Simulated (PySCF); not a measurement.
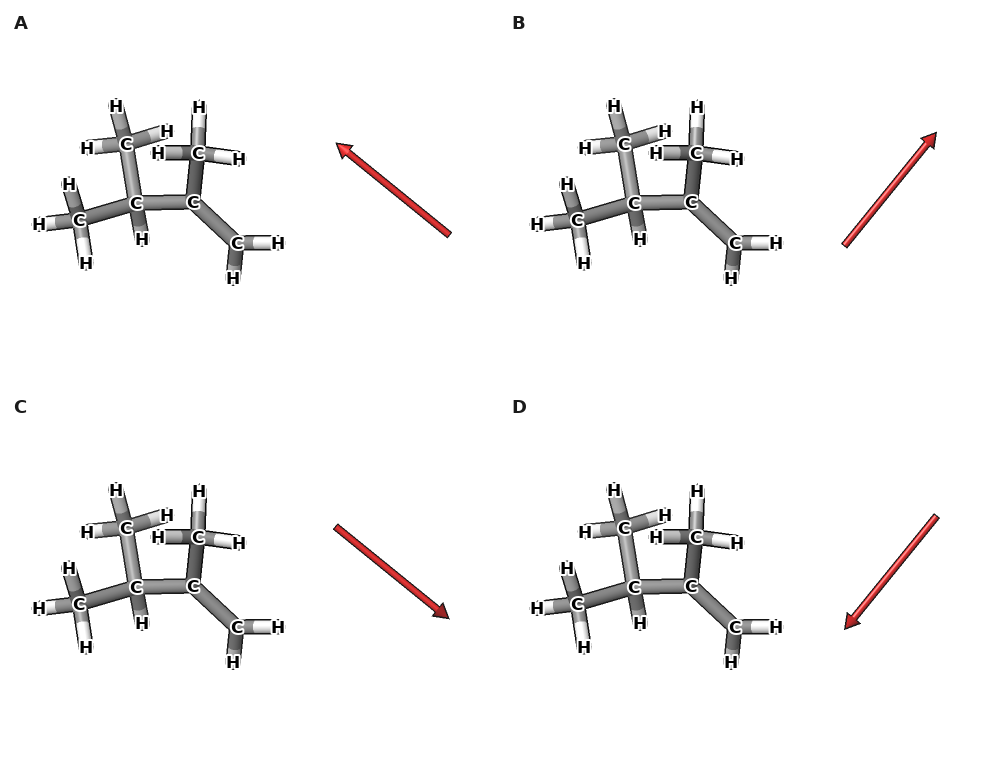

The same molecule four times, each with an arrow. Computed geometry: PBE0-D3(BJ)/def2-SVP optimisation. No frequency run is at hand to confirm it as a minimum. Properties computed with ωB97X-D/def2-SVPD in chloroform (IEF-PCM) (PySCF 2.14.0).

**Which arrow points along the dipole moment, from the negative to the positive end?**

A. The dipole moment is 0.71 D.

Timing: the TDDFT wB97X-D/def2-SVPD run behind this (18 atoms in its input) took 67 s of wall time on one thread (processor not recorded).
